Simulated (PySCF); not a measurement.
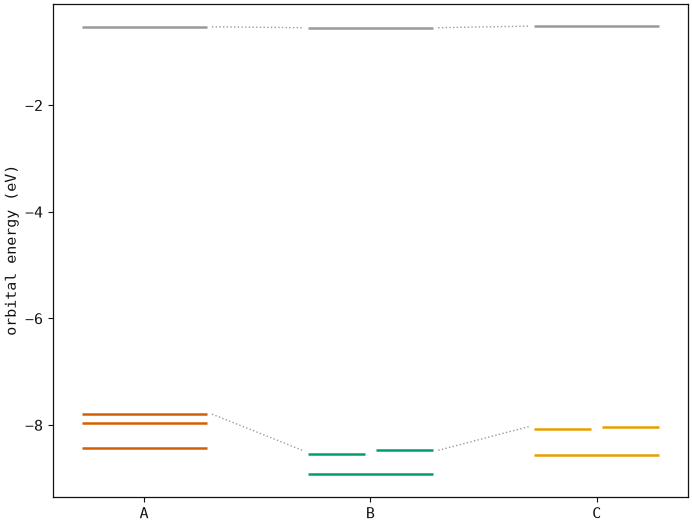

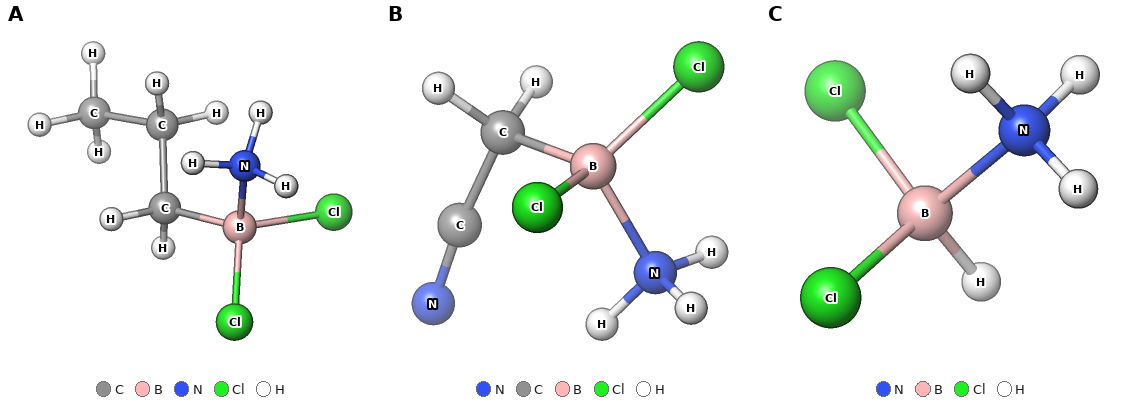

Related molecules: A is C₃H₁₀BCl₂N, SMILES CCC[B-]([NH3+])(Cl)Cl; B is C₂H₅BCl₂N₂, SMILES N#CC[B-]([NH3+])(Cl)Cl; C is BNH₄Cl₂, SMILES [NH3+][BH-](Cl)Cl. Frontier orbital energies, PBE0/def2-SVPD in PySCF 2.14.0, at a GFN2-xTB geometry (no frequency check); drawn are at most three filled levels and, in grey, the LUMO with any level within 0.03 eV of it; dotted lines join the HOMOs and the LUMOs.

Question: What does the change do to the frontier levels?

Answer: From A to B the HOMO falls by 0.68 eV and the LUMO hardly moves, so the separation goes from 7.27 to 7.93 eV. From A to C the HOMO falls by 0.24 eV and the LUMO hardly moves, so the separation goes from 7.27 to 7.51 eV.

Caveats, for all or some of the runs: one conformer of a flexible molecule; the tight-binding geometry is rougher than a DFT one and adds to the error.

Run times: 3 timed runs behind this (TDDFT PBE0/def2-SVPD; inputs of 8 to 17 atoms) took 8.9 to 55 s of wall time each, on one thread of Arm Neoverse V1. The hosts were shared, so the times are rough.
